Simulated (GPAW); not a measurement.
## Geometry relaxation of BH$_{2}$

The run: geometry relaxation of BH$_{2}$, multiplicity 2. Method and program: vdW-DF2/dzp, UKS, scalar-relativistic datasets (GPAW 26.7.0).

The atoms were displaced at random from an optimised geometry.

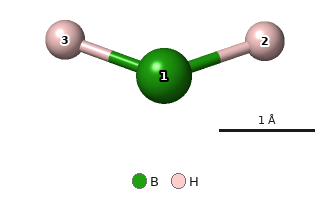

Figure 1. The input geometry (ball-and-stick view, seen at an oblique angle; atoms are numbered from 1 in the order of the input).

Summary:

```json
{"quantity": "outcome", "value": "converged"}
{"quantity": "energy relative to the program's reference atoms", "value": "−17.9373 eV"}
{"quantity": "basis functions", "value": "23"}
{"quantity": "largest force", "value": "0.010 eV/Å"}
{"quantity": "dipole moment", "value": "0.38 D"}
{"quantity": "hardware", "value": "1 thread of Arm Neoverse V1, 24 GiB of memory available, shared host"}
{"quantity": "wall time", "value": "6.4 min"}
{"quantity": "peak memory", "value": "2.8 GiB"}
```

Remarks:

Settings noted for this run: nbands set to -10; vacuum set to 6.0 (from 4.0).

Input (run.py):
```python
import numpy as np
from ase import Atoms
from ase.io import write
from ase.optimize import BFGS
from ase.units import Bohr
from gpaw import GPAW

# Atomic positions
positions_bohr = np.array(
              [[  0.472322,  -0.297040,   0.234509],
               [  0.437910,   1.917097,   0.453090],
               [ -1.038422,  -1.582810,  -0.705191]])
atoms = Atoms(['B', 'H', 'H'], positions=positions_bohr * Bohr)
atoms.center(vacuum=6.0)
atoms.set_initial_magnetic_moments([1.0, 0.0, 0.0])

# GPAW settings
calc = GPAW(mode='lcao',
            basis='dzp',
            h=0.18,
            xc={'name': 'vdW-DF2', 'backend': 'libvdwxc'},
            occupations={'name': 'fermi-dirac', 'width': 0.0, 'fixmagmom': True},
            nbands=-10,
            maxiter=100,
            poissonsolver={'name': 'fd'},
            symmetry='off',
            txt='BH2.txt')
atoms.calc = calc

opt = BFGS(atoms, trajectory='BH2.traj')
converged = opt.run(fmax=0.02, steps=60)
print('Converged:', converged)
print(f'Final energy: {atoms.get_potential_energy():.5f} eV')
print(f'r(H2-B0)                {atoms.get_distance(2, 0):.4f} Ang')
print(f'r(H1-B0)                {atoms.get_distance(1, 0):.4f} Ang')
write('relaxed.xyz', atoms)
```

Launch command:
```bash
python run.py > run.log
```

The program's output:
```
Step     Time          Energy          fmax
BFGS:    0 00:00:00      -17.889568        1.342385
BFGS:    1 00:00:49      -17.924877        0.562055
BFGS:    2 00:01:38      -17.935627        0.113519
BFGS:    3 00:02:12      -17.936058        0.091765
BFGS:    4 00:02:53      -17.936643        0.101366
BFGS:    5 00:03:33      -17.937110        0.068574
BFGS:    6 00:04:12      -17.937300        0.026471
BFGS:    7 00:04:45      -17.937326        0.009595
Converged: True
Final energy: -17.93733 eV
r(H2-B0)                1.2124 Ang
r(H1-B0)                1.2126 Ang
```

Trajectory as extended XYZ (Å, eV, eV/Å), 8 frames, from step=0 to step=7:
```
3
Properties=species:S:1:pos:R:3:forces:R:3 step=0 energy=-17.88957
B     6.7995    6.6804    6.4973    0.8423  -0.0379   0.4372
H     6.7812    7.8521    6.6129    0.0450   0.8749   0.1129
H     6.0000    6.0000    6.0000   -0.8889  -0.8344  -0.5618
3
Properties=species:S:1:pos:R:3:forces:R:3 step=1 energy=-17.92488
B     6.8115    6.6799    6.5035    0.2773  -0.1911   0.1266
H     6.7819    7.8646    6.6145    0.0536   0.5535   0.0819
H     5.9873    5.9881    5.9920   -0.3218  -0.3627  -0.2089
3
Properties=species:S:1:pos:R:3:forces:R:3 step=2 energy=-17.93563
B     6.8193    6.6750    6.5071   -0.0493   0.0146  -0.0248
H     6.7833    7.8793    6.6167    0.0621   0.0873   0.0376
H     5.9783    5.9781    5.9862   -0.0119  -0.1015  -0.0123
3
Properties=species:S:1:pos:R:3:forces:R:3 step=3 energy=-17.93606
B     6.8191    6.6750    6.5070   -0.0745   0.0402  -0.0354
H     6.7844    7.8817    6.6175    0.0572   0.0268   0.0287
H     5.9775    5.9758    5.9855    0.0179  -0.0670   0.0083
3
Properties=species:S:1:pos:R:3:forces:R:3 step=4 energy=-17.93664
B     6.8170    6.6760    6.5060   -0.0778   0.0545  -0.0354
H     6.7870    7.8849    6.6190    0.0422  -0.0312   0.0145
H     5.9770    5.9716    5.9851    0.0391  -0.0248   0.0252
3
Properties=species:S:1:pos:R:3:forces:R:3 step=5 energy=-17.93711
B     6.8133    6.6782    6.5043   -0.0488   0.0434  -0.0210
H     6.7904    7.8874    6.6208    0.0207  -0.0495   0.0007
H     5.9774    5.9669    5.9852    0.0365   0.0055   0.0267
3
Properties=species:S:1:pos:R:3:forces:R:3 step=6 energy=-17.93730
B     6.8105    6.6800    6.5030   -0.0133   0.0180  -0.0059
H     6.7926    7.8877    6.6217    0.0058  -0.0254  -0.0047
H     5.9783    5.9647    5.9857    0.0171   0.0098   0.0160
3
Properties=species:S:1:pos:R:3:forces:R:3 step=7 energy=-17.93733
B     6.8098    6.6806    6.5027    0.0022   0.0036   0.0004
H     6.7930    7.8873    6.6217    0.0027  -0.0026  -0.0039
H     5.9788    5.9646    5.9861    0.0042   0.0026   0.0082
```

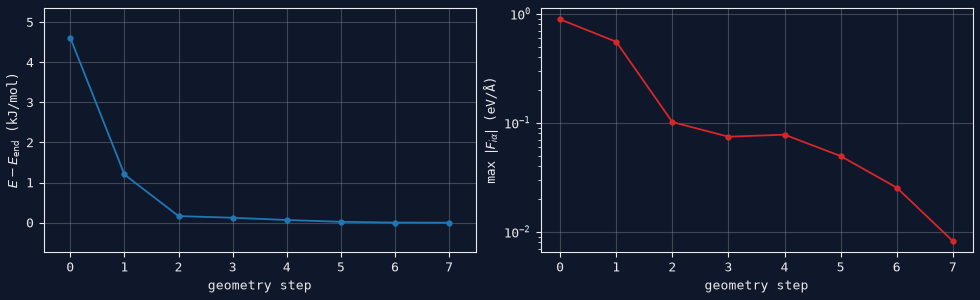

Figure 2. Progress of the relaxation, step by step (steps are counted from 0).

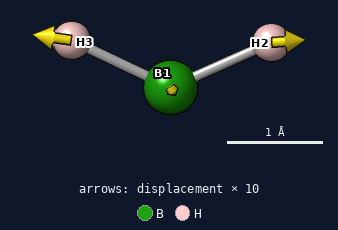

Figure 3. The starting structure with the displacements as yellow arrows, magnified 10 times (ball-and-stick view, seen at a tilt). The two geometries are laid on each other by the best rigid fit. After 7 geometry steps the energy has fallen by 4.61 kJ/mol. Largest force component: 0.89 eV/Å at the start, 0.0082 eV/Å at the end. The atom that moves furthest after the best rigid fit is H3 (0.044 Å). Largest moves by element: H 0.044 Å, B 0.011 Å. Distances before and after: B1–H3 1.162 → 1.212 Å, B1–H2 1.178 → 1.213 Å. (Atoms are counted from 1 in the order of the input.)
